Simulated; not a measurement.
# Transmission over the surface Brillouin zone: Au(111) / three layers of Os(0001) / Au(111)

Electrons pass Au(111) / three layers of Os(0001) / Au(111) along the stacking direction (PBE). Each point is one wave vector in the plane, which is kept on the way through; one spin is counted, at 0.01 eV from the Fermi level. The mesh has 30 × 30 points. All parts share one lattice in the plane, so those that would have another are stretched or squeezed there. The atoms stand where they were built, without relaxation. Spin–orbit coupling is left out.

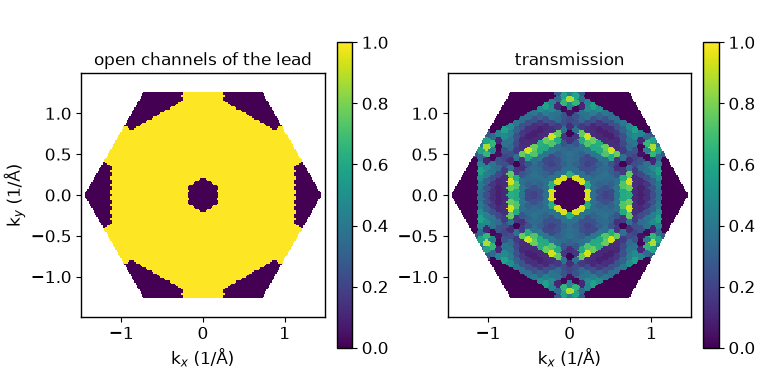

Averaged over the zone the lead offers 0.80 channels a cell and 0.28 passes, 35 %. Over 20 % of the zone the lead has no channel at this energy, so nothing can pass there.

Unless a measurement is named, the values are calculated.

Measured cost: 1.8 min on 4 threads of Arm Neoverse V1, shared host (SCF and transmission, PBE, Os3Au8, 11 atoms, k-mesh 15×15×1, cutoff 420 eV).
